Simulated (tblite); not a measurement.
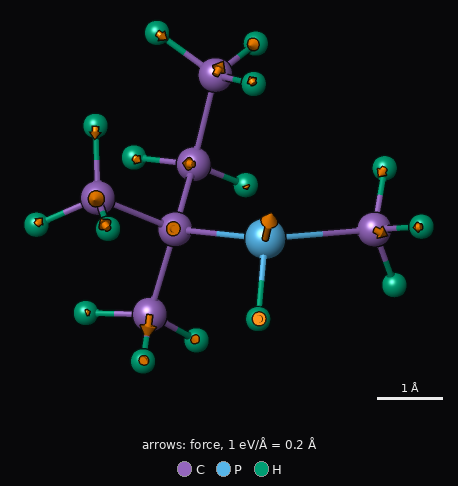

Starting geometry of C6H15P with the computed forces as orange arrows. Style: ball-and-stick. Shown from a free direction.

Theory: GFN2-xTB geometry optimisation, gas phase (tblite 0.8.0). 

### Is this structure relaxed? If not, where do the atoms go?

It isn't relaxed: the largest force vector, on the P atom, is 3.43 eV/Å. The final displacements have little in common with the starting forces (cosine between the two patterns 0.24). The atom that moves furthest after the best rigid fit is an H atom (0.73 Å). By element the largest moves are H 0.73 Å, P 0.46 Å, C 0.35 Å. Near-neighbour distances that change, for instance: C–P 1.840 → 1.895 Å, C–H 1.141 → 1.089 Å, C–C 1.490 → 1.530 Å, H–P 1.442 → 1.404 Å. Bond angles that change, for instance: C–P–H 110.0° → 94.0°, C–P–H 109.6° → 95.1°, C–P–C 115.4° → 102.4°. Among other motions, groups turn about C–C by about 35°, C–C by about 20°. Over 130 geometry steps the energy falls by 29.9 kcal/mol.

Run time: the GFN2-xTB geometry optimisation behind this (22 atoms in its input) needed 0.75 s on one thread of Arm Neoverse V2, with a peak memory of 0.18 GiB. The host was shared with other jobs.
